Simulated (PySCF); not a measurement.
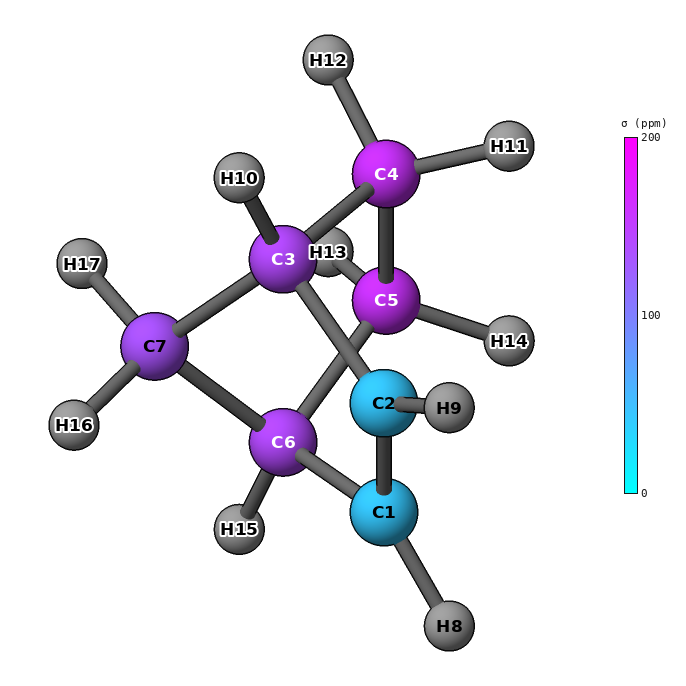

Atoms are coloured by their isotropic NMR shieldings (C only, the others grey). The computed structure is the end point of a GFN2-xTB optimisation. No frequency run is at hand to confirm it as a minimum. Level of theory: GIAO PBE0/pcSseg-1 NMR shielding, non-relativistic, gas phase (PySCF 2.14.0).

Give the isotropic NMR shieldings of the C atoms atom by atom.

```csv
atom,σ (ppm)
C1,42.5
C2,42.5
C3,142.0
C4,159.7
C5,159.8
C6,141.9
C7,134.2
```

Run time: the PBE0/pcSseg-1 NMR shielding run behind this (17 atoms in its input) took 19 s of wall time on one thread (processor not recorded).
